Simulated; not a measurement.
**Run report: C2H3BOS, saddle-point search (part 1 of 2)**

The run: saddle-point search of C2H3BOS, SMILES BOC#CS. Method and program: HF/LANL2DZ, RHF, core potentials LANL2DZ.

The run did not end well. The geometry was optimised with HF/LANL2DZ.

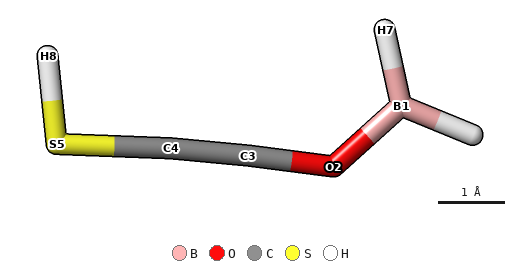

**Figure 1.** The starting structure (stick view, seen on its broad side; atoms are numbered from 1 in the order of the input).

Input:
```yaml
crystal:
  periodic: [false, false, false]
  atoms:
    - {symbol: B, position_ang: [0.388142, 2.003958, 0.449186]}
    - {symbol: O, position_ang: [0.979402, 0.853658, -0.051878]}
    - {symbol: C, position_ang: [0.484363, -0.345601, -0.243826]}
    - {symbol: C, position_ang: [0.071761, -1.446979, -0.433225]}
    - {symbol: S, position_ang: [-0.445613, -3.083767, -0.744340]}
    - {symbol: H, position_ang: [1.085675, 2.952085, 0.506808]}
    - {symbol: H, position_ang: [-0.748086, 1.978584, 0.782597]}
    - {symbol: H, position_ang: [-1.723544, -2.969038, -0.321121]}
basis:
  gaussian: {orbitals: LANL2DZ.json}
saddle:
  max_steps: 80
  final_atoms:
    - {symbol: B, position_ang: [1.136574, 1.619709, 1.089051]}
    - {symbol: O, position_ang: [0.841082, 0.890976, -0.058031]}
    - {symbol: C, position_ang: [0.417543, -0.347500, -0.164091]}
    - {symbol: C, position_ang: [0.033851, -1.466555, -0.306607]}
    - {symbol: S, position_ang: [-0.455376, -3.127685, -0.508448]}
    - {symbol: H, position_ang: [1.501992, 2.725588, 0.908800]}
    - {symbol: H, position_ang: [1.010857, 1.110853, 2.150440]}
    - {symbol: H, position_ang: [-1.766234, -2.918140, -0.760411]}
hamiltonian: {xc: hf}
```

Hardware: 1 thread of Arm Neoverse N1, 16 GiB of memory available, shared host.

Launched with:
```bash
dft run molecule.yaml --threads 1 --pin off --max-ram 2610MiB --events-out events.jsonl --progress --plain --runs-dir runs
```

Log:
```
Functional definition: HF
  name "HF"
  exchange = exact_x
  correlation = 0
773 factors; integrals over basis functions are off by at most 2.6e-4 eV
mean field evaluation 1: about -5080.4674 eV, gradient 2.4e1 eV
mean field evaluation 2: about -5080.4851 eV, gradient 2.4e1 eV
mean field evaluation 4: about -5082.4253 eV, gradient 3.9e0 eV
mean field evaluation 8: about -5082.4636 eV, gradient 9.0e-2 eV
mean field -5082.46361269 eV, -186.7770927489 hartree, gradient 2.3e-5 eV, S^2 0.000000; 0 other end points of the search recorded, 0 dependent functions left out
the calculation of the forces begins
reference -5082.46361269 eV, -186.7770927489 hartree; 17, 17 occupied and 33, 33 virtual orbitals, 773 factors
773 factors; integrals over basis functions are off by at most 2.6e-4 eV
mean field evaluation 16: about -5082.4428 eV, gradient 3.8e0 eV
mean field -5082.48101850 eV, -186.7777324007 hartree, gradient 2.1e-5 eV, S^2 0.000000; 0 other end points of the search recorded, 0 dependent functions left out
[... from here on the field's lines of each further geometry are left out, up to the last ...]
saddle end point (first): F+E_penalty+E_count = -5082.46361269 eV  max|allowed force component| = 3.280e-3 eV/Å  (30 SCF iters)
saddle end point (last): F+E_penalty+E_count = -5082.48101850 eV  max|allowed force component| = 4.007e-3 eV/Å  (30 SCF iters)
saddle step   1: F+E_penalty+E_count = -5082.45493984 eV  max|allowed force component| = 6.699e-1 eV/Å  curvature = -0.3933 eV/Å²  mode residual = 2.63e0 eV/Å² (by the climb's estimate)  Δτ_max = 0.0000 Å  (0 rotations, 1 force calls, 31 SCF iters)  cluster: 3 rotations left out, max|force component along them| = 1.406e-7 eV/Å
saddle step   2: F+E_penalty+E_count = -5082.46339650 eV  max|allowed force component| = 3.061e-1 eV/Å  curvature = -0.2604 eV/Å²  mode residual = 1.70e0 eV/Å² (by the climb's estimate)  Δτ_max = 0.0451 Å  (0 rotations, 1 force calls, 30 SCF iters)  cluster: 3 rotations left out, max|force component along them| = 3.286e-7 eV/Å
saddle step   3: F+E_penalty+E_count = -5082.32087489 eV  max|allowed force component| = 1.439e0 eV/Å  curvature = -0.1261 eV/Å²  mode residual = 5.25e-1 eV/Å² (by the climb's estimate)  Δτ_max = 0.2000 Å  (0 rotations, 1 force calls, 36 SCF iters)  cluster: 3 rotations left out, max|force component along them| = 1.036e-7 eV/Å
saddle step   4: F+E_penalty+E_count = -5082.42288315 eV  max|allowed force component| = 8.899e-1 eV/Å  curvature = -0.2958 eV/Å²  mode residual = 2.15e0 eV/Å² (by the climb's estimate)  Δτ_max = 0.1517 Å  (0 rotations, 1 force calls, 38 SCF iters)  cluster: 3 rotations left out, max|force component along them| = 1.029e-7 eV/Å
saddle step   5: F+E_penalty+E_count = -5082.46225774 eV  max|allowed force component| = 3.628e-1 eV/Å  curvature = -0.2201 eV/Å²  mode residual = 1.50e0 eV/Å² (by the climb's estimate)  Δτ_max = 0.0540 Å  (0 rotations, 1 force calls, 29 SCF iters)  cluster: 3 rotations left out, max|force component along them| = 3.626e-7 eV/Å
saddle step   6: F+E_penalty+E_count = -5082.46405840 eV  max|allowed force component| = 3.259e-1 eV/Å  curvature = -0.3750 eV/Å²  mode residual = 1.98e0 eV/Å² (by the climb's estimate)  Δτ_max = 0.0300 Å  (0 rotations, 1 force calls, 30 SCF iters)  cluster: 3 rotations left out, max|force component along them| = 1.522e-7 eV/Å
saddle step   7: F+E_penalty+E_count = -5082.46834083 eV  max|allowed force component| = 1.481e-1 eV/Å  curvature = -0.4929 eV/Å²  mode residual = 2.22e0 eV/Å² (by the climb's estimate)  Δτ_max = 0.0300 Å  (0 rotations, 1 force calls, 31 SCF iters)  cluster: 3 rotations left out, max|force component along them| = 9.468e-8 eV/Å
saddle step   8: F+E_penalty+E_count = -5082.46923540 eV  max|allowed force component| = 6.424e-2 eV/Å  curvature = -0.4828 eV/Å²  mode residual = 1.71e0 eV/Å² (by the climb's estimate)  Δτ_max = 0.0164 Å  (0 rotations, 1 force calls, 29 SCF iters)  cluster: 3 rotations left out, max|force component along them| = 1.035e-7 eV/Å
saddle step   9: F+E_penalty+E_count = -5082.46859533 eV  max|allowed force component| = 5.687e-2 eV/Å  curvature = +0.0569 eV/Å²  mode residual = 2.10e-1 eV/Å² (by the climb's estimate)  Δτ_max = 0.0253 Å  (0 rotations, 1 force calls, 31 SCF iters)  cluster: 3 rotations left out, max|force component along them| = 1.421e-7 eV/Å
saddle step  10: F+E_penalty+E_count = -5082.46509394 eV  max|allowed force component| = 3.561e-1 eV/Å  curvature = +0.8687 eV/Å²  mode residual = 4.34e0 eV/Å² (by the climb's estimate)  Δτ_max = 0.0450 Å  (0 rotations, 1 force calls, 30 SCF iters)  cluster: 3 rotations left out, max|force component along them| = 2.269e-7 eV/Å
saddle step  11: F+E_penalty+E_count = -5082.46893913 eV  max|allowed force component| = 1.094e-1 eV/Å  curvature = +0.8463 eV/Å²  mode residual = 3.91e0 eV/Å² (by the climb's estimate)  Δτ_max = 0.0601 Å  (0 rotations, 1 force calls, 31 SCF iters)  cluster: 3 rotations left out, max|force component along them| = 3.586e-7 eV/Å
saddle step  12: F+E_penalty+E_count = -5082.46836436 eV  max|allowed force component| = 1.406e-1 eV/Å  curvature = -0.5540 eV/Å²  mode residual = 2.26e0 eV/Å² (by the climb's estimate)  Δτ_max = 0.0154 Å  (0 rotations, 1 force calls, 29 SCF iters)  cluster: 3 rotations left out, max|force component along them| = 1.066e-7 eV/Å
saddle step  70: F+E_penalty+E_count = -5082.05322103 eV  max|allowed force component| = 2.678e0 eV/Å  curvature = +1.1529 eV/Å²  mode residual = 3.35e0 eV/Å² (by the climb's estimate)  Δτ_max = 0.0450 Å  (0 rotations, 1 force calls, 31 SCF iters)  cluster: 3 rotations left out, max|force component along them| = 7.191e-8 eV/Å
saddle step  71: F+E_penalty+E_count = -5081.98380004 eV  max|allowed force component| = 3.042e0 eV/Å  curvature = +1.6776 eV/Å²  mode residual = 4.47e0 eV/Å² (by the climb's estimate)  Δτ_max = 0.0675 Å  (0 rotations, 1 force calls, 31 SCF iters)  cluster: 3 rotations left out, max|force component along them| = 2.554e-7 eV/Å
saddle step  72: F+E_penalty+E_count = -5081.91843364 eV  max|allowed force component| = 3.226e0 eV/Å  curvature = +1.7896 eV/Å²  mode residual = 3.50e0 eV/Å² (by the climb's estimate)  Δτ_max = 0.0675 Å  (0 rotations, 1 force calls, 31 SCF iters)  cluster: 3 rotations left out, max|force component along them| = 2.630e-7 eV/Å
saddle step  73: F+E_penalty+E_count = -5081.73890172 eV  max|allowed force component| = 3.873e0 eV/Å  curvature = +1.1856 eV/Å²  mode residual = 3.05e0 eV/Å² (by the climb's estimate)  Δτ_max = 0.0675 Å  (0 rotations, 1 force calls, 32 SCF iters)  cluster: 3 rotations left out, max|force component along them| = 1.073e-7 eV/Å
saddle step  74: F+E_penalty+E_count = -5081.63667941 eV  max|allowed force component| = 4.115e0 eV/Å  curvature = +1.0811 eV/Å²  mode residual = 2.46e0 eV/Å² (by the climb's estimate)  Δτ_max = 0.0405 Å  (0 rotations, 1 force calls, 32 SCF iters)  cluster: 3 rotations left out, max|force component along them| = 3.864e-7 eV/Å
saddle step  75: F+E_penalty+E_count = -5081.53304277 eV  max|allowed force component| = 4.376e0 eV/Å  curvature = -2.2073 eV/Å²  mode residual = 5.62e0 eV/Å² (by the climb's estimate)  Δτ_max = 0.0300 Å  (0 rotations, 1 force calls, 33 SCF iters)  cluster: 3 rotations left out, max|force component along them| = 5.517e-7 eV/Å
saddle step  76: F+E_penalty+E_count = -5081.46434545 eV  max|allowed force component| = 4.524e0 eV/Å  curvature = -0.7873 eV/Å²  mode residual = 3.24e0 eV/Å² (by the climb's estimate)  Δτ_max = 0.0300 Å  (0 rotations, 1 force calls, 44 SCF iters)  cluster: 3 rotations left out, max|force component along them| = 1.832e-7 eV/Å
saddle step  77: F+E_penalty+E_count = -5081.52709314 eV  max|allowed force component| = 4.347e0 eV/Å  curvature = -1.0046 eV/Å²  mode residual = 3.23e0 eV/Å² (by the climb's estimate)  Δτ_max = 0.0300 Å  (0 rotations, 1 force calls, 32 SCF iters)  cluster: 3 rotations left out, max|force component along them| = 5.809e-7 eV/Å
saddle step  78: F+E_penalty+E_count = -5081.45094852 eV  max|allowed force component| = 4.489e0 eV/Å  curvature = +1.6682 eV/Å²  mode residual = 3.80e0 eV/Å² (by the climb's estimate)  Δτ_max = 0.0300 Å  (0 rotations, 1 force calls, 32 SCF iters)  cluster: 3 rotations left out, max|force component along them| = 2.034e-7 eV/Å
the calculation of the forces begins
reference -5081.35192645 eV, -186.7362390330 hartree; 17, 17 occupied and 33, 33 virtual orbitals, 773 factors
saddle step  79: F+E_penalty+E_count = -5081.35192645 eV  max|allowed force component| = 4.693e0 eV/Å  curvature = +2.0201 eV/Å²  mode residual = 4.95e0 eV/Å² (by the climb's estimate)  Δτ_max = 0.0300 Å  (0 rotations, 1 force calls, 43 SCF iters)  cluster: 3 rotations left out, max|force component along them| = 2.611e-7 eV/Å
these checks for a lower state are left out or cut short: starts, cluster_reference, orbital_swaps, neighbouring_geometries, increment
773 factors; integrals over basis functions are off by at most 2.6e-4 eV
mean field -5081.26299283 eV, -186.7329707828 hartree, gradient 8.8e-5 eV, S^2 0.000000; 0 other end points of the search recorded, 0 dependent functions left out
the calculation of the forces begins
reference -5081.26299283 eV, -186.7329707828 hartree; 17, 17 occupied and 33, 33 virtual orbitals, 773 factors
saddle step  80: F+E_penalty+E_count = -5081.26299283 eV  max|allowed force component| = 4.841e0 eV/Å  curvature = +0.8697 eV/Å²  mode residual = 2.66e0 eV/Å² (by the climb's estimate)  Δτ_max = 0.0300 Å  (0 rotations, 1 force calls, 43 SCF iters)  cluster: 3 rotations left out, max|force component along them| = 2.739e-7 eV/Å
saddle search: converged on a point 1.201 eV over the first end point and 1.218 eV over the last (a height may lie 8.5e-5 eV lower or 8.5e-5 eV higher, as its energies on support functions err as they are read and their second-order corrections leave open); that the paths down from it lead to those two is not shown, since the search did not follow them: a relaxation from the point displaced along its mode, and one against it, show where they lead (saddle.final_atoms)
Error: the saddle search did not converge after 80 steps: max|allowed force component| = 4.84e0 eV/Å (threshold 5.0e-2). At the last step the curvature along the mode is +0.870 eV/Å² (by the climb's estimate, not read by a force call), not resolved as negative, so the search is still climbing. To go on, set a larger `saddle.max_steps` (a set value also replaces the default of 250 for a search that goes on from a second negative curvature), or change `saddle.initial_path`, or search again from the last step's geometry and mode without `saddle.final_atoms` or `saddle.initial_path`. With `saddle.order_check` unset, a search from the last step can check the order less strictly than this one. `saddle.order_check: true` asks for the full check and warns where it cannot tell. Where this run's directory can be resumed (`checkpoint.write`), a resume goes on for up to `saddle.max_steps` more
F+E_penalty+E_count at the last step = -5081.26299283 eV
to start another search from the last step: its geometry and its mode (saddle.mode_guess, Cartesian, in the place of saddle.final_atoms and saddle.initial_path), with saddle.order_check: true (the message says why):
  atoms:
    - { symbol: B, position_ang: [0.51060641, 2.00720329, 0.54779504] }
    - { symbol: O, position_ang: [0.78654288, 0.81927500, -0.13101346] }
    - { symbol: C, position_ang: [0.24167264, -0.40648123, 0.23454587] }
    - { symbol: C, position_ang: [-0.05985343, -1.42426424, -0.50542178] }
    - { symbol: S, position_ang: [-0.42396773, -3.09269466, -0.76279961] }
    - { symbol: H, position_ang: [1.03693483, 2.98567500, 0.13615688] }
    - { symbol: H, position_ang: [-0.23207032, 2.01875199, 1.47336154] }
    - { symbol: H, position_ang: [-1.76776528, -2.96456515, -1.04842349] }
  mode_guess:
    - [0.02119079, 0.00997113, -0.08082578]
    - [-0.26238350, -0.06654233, -0.01756846]
    - [-0.08538962, -0.08662802, 0.57115552]
    - [-0.17148877, 0.02298008, 0.17469542]
    - [0.09384544, 0.06717450, -0.13136359]
    - [-0.05859076, -0.04326138, -0.33685536]
    - [0.34305913, 0.19015686, 0.20656847]
    - [0.11975729, -0.09385085, -0.38580621]
  order_check: true
```

Trajectory as extended XYZ (Å, eV, eV/Å), 26 of the 80 frames kept, from step=1 to step=80:
```
8
Properties=species:S:1:pos:R:3:forces:R:3 step=1 energy=-5082.45494
B     0.4845    1.9722    0.5709   -0.1195   0.0016   0.1328
O     0.8929    0.8881   -0.1903    0.1401   0.3175  -0.0699
C     0.3796   -0.3081   -0.2966    0.0162   0.1089   0.0179
C    -0.0508   -1.4076   -0.4283    0.0697   0.1182   0.0145
S    -0.4792   -3.0684   -0.5901   -0.0050  -0.6699  -0.0081
H     1.1319    2.9514    0.4871    0.0681  -0.0028  -0.0529
H    -0.4763    1.8654    1.2550   -0.0164   0.0096   0.0039
H    -1.7905   -2.9502   -0.8636   -0.1533   0.1169  -0.0381
8
Properties=species:S:1:pos:R:3:forces:R:3 step=4 energy=-5082.42288
B     0.4740    1.9706    0.5548    0.0686   0.2217   0.4031
O     0.9171    0.8753   -0.1473    0.3067   0.0720  -0.3743
C     0.3949   -0.3119   -0.2906    0.0478   0.1165   0.0274
C    -0.0410   -1.4042   -0.4545    0.0068   0.1495   0.0406
S    -0.4834   -3.0513   -0.6803    0.7634  -0.8530  -0.0494
H     1.1347    2.9434    0.5251    0.0758   0.0067  -0.1459
H    -0.5072    1.8691    1.1872   -0.3792   0.0560   0.1361
H    -1.7969   -2.9482   -0.7502   -0.8899   0.2306  -0.0376
8
Properties=species:S:1:pos:R:3:forces:R:3 step=7 energy=-5082.46834
B     0.4637    1.9664    0.5733   -0.0189   0.0561   0.0305
O     0.9120    0.8917   -0.1768    0.0659  -0.0994  -0.0820
C     0.4226   -0.3188   -0.3070   -0.0493   0.0146   0.0129
C     0.0057   -1.4256   -0.4523    0.0458  -0.0274  -0.0054
S    -0.4899   -3.0856   -0.6649    0.1410   0.0181   0.0257
H     1.1258    2.9390    0.5191    0.0126   0.0177  -0.0064
H    -0.5301    1.8612    1.2043   -0.0490  -0.0042   0.0443
H    -1.8176   -2.8854   -0.7516   -0.1481   0.0245  -0.0196
8
Properties=species:S:1:pos:R:3:forces:R:3 step=10 energy=-5082.46509
B     0.4589    1.9613    0.5726   -0.0944   0.0038   0.0114
O     0.9344    0.8806   -0.1583    0.0044   0.0758   0.0274
C     0.4401   -0.3246   -0.3064   -0.0201  -0.0341   0.0003
C     0.0231   -1.4287   -0.4686    0.0483   0.0451  -0.0014
S    -0.4874   -3.0753   -0.7186   -0.3561   0.0063   0.0178
H     1.1208    2.9360    0.5338    0.0081  -0.0178   0.0072
H    -0.5632    1.8619    1.1706    0.0986  -0.0115  -0.0415
H    -1.8346   -2.8683   -0.6809    0.3112  -0.0675  -0.0211
8
Properties=species:S:1:pos:R:3:forces:R:3 step=14 energy=-5082.46846
B     0.4624    1.9659    0.5664    0.0187  -0.0068   0.1360
O     0.9127    0.8905   -0.1854    0.0299   0.0690  -0.0482
C     0.4199   -0.3181   -0.3051   -0.0218  -0.0249  -0.0088
C     0.0042   -1.4255   -0.4444    0.0622   0.1279   0.0155
S    -0.4893   -3.0788   -0.6435   -0.0251  -0.2057  -0.0054
H     1.1196    2.9428    0.5135   -0.0134   0.0011  -0.0461
H    -0.5195    1.8481    1.2186   -0.0135   0.0162  -0.0298
H    -1.8179   -2.8821   -0.7757   -0.0370   0.0232  -0.0131
```

The run behind this (8 atoms in its input) lasted 2.1 min of wall time on one thread of Arm Neoverse N1. The machine was shared with other jobs. The program was a development build.
